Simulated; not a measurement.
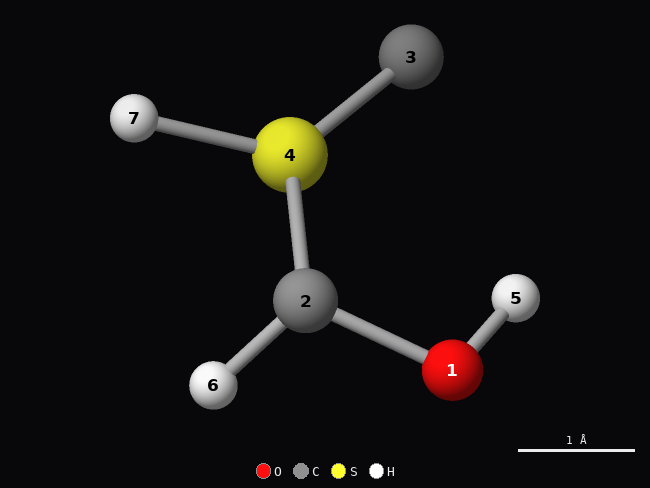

Numbered structure. The species has charge −1 and is a spin singlet. Computed geometry: PBE0-D4/def2-TZVPD optimisation. No frequency run is at hand to confirm it as a minimum.

> How are the neighbours of atom 2 arranged?

C2 has 3 neighbours (O1 at 1.41, S4 at 1.74, H6 at 1.10 Å); the arrangement is trigonal pyramidal.

> What is the geometry at O1?

O1 has 2 neighbours (C2 at 1.41, H5 at 0.97 Å); the arrangement is bent.

> What is the dihedral angle O1–C2–S4–C3?

21° in size, that is syn (eclipsed).

The PBE0-D4/def2-TZVPD run behind this (7 atoms in its input) took 36 s of wall time on 2 threads of Arm Neoverse V2. The host was shared with other jobs. The program was a development build.
